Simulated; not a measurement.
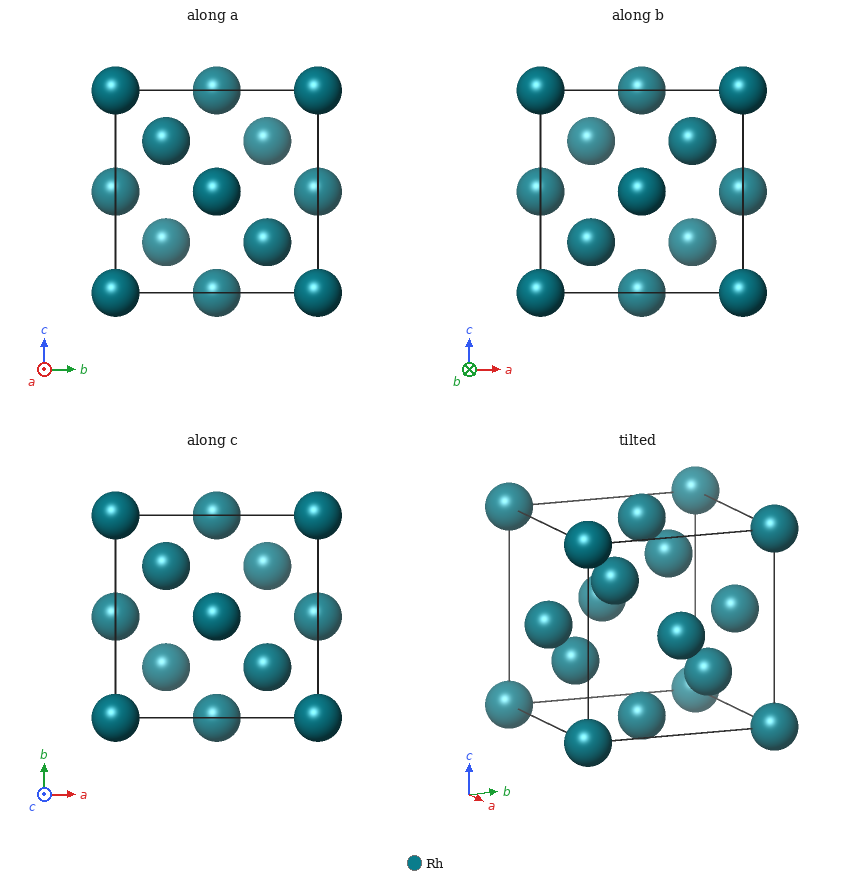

An orthographic spheres-only view of the structure, along the a axis, along the b axis, along the c axis and slightly off an axis. The conventional unit cell is drawn as a box.

Lattice parameters: a = 5.563 Å, b = 5.563 Å, c = 5.563 Å, α = 90.00°, β = 90.00°, γ = 90.00°. Put a along x and b in the xy plane.

### Give the atomic positions as a POSCAR file.

```
Rh
1.0
     5.563    0.000    0.000
     0.000    5.563    0.000
     0.000    0.000    5.563
Rh
8
Direct
  0.7500 0.7500 0.2500
  0.0000 0.5000 0.5000
  0.7500 0.2500 0.7500
  0.0000 0.0000 0.0000
  0.2500 0.7500 0.7500
  0.5000 0.5000 0.0000
  0.2500 0.2500 0.2500
  0.5000 0.0000 0.5000
```

It goes back to a structure type filled with this element by a generator (whether the element takes this form wasn't checked). Earlier steps of the study may have refined or changed the cell and positions. An electronic-structure calculation with the program was run on it.
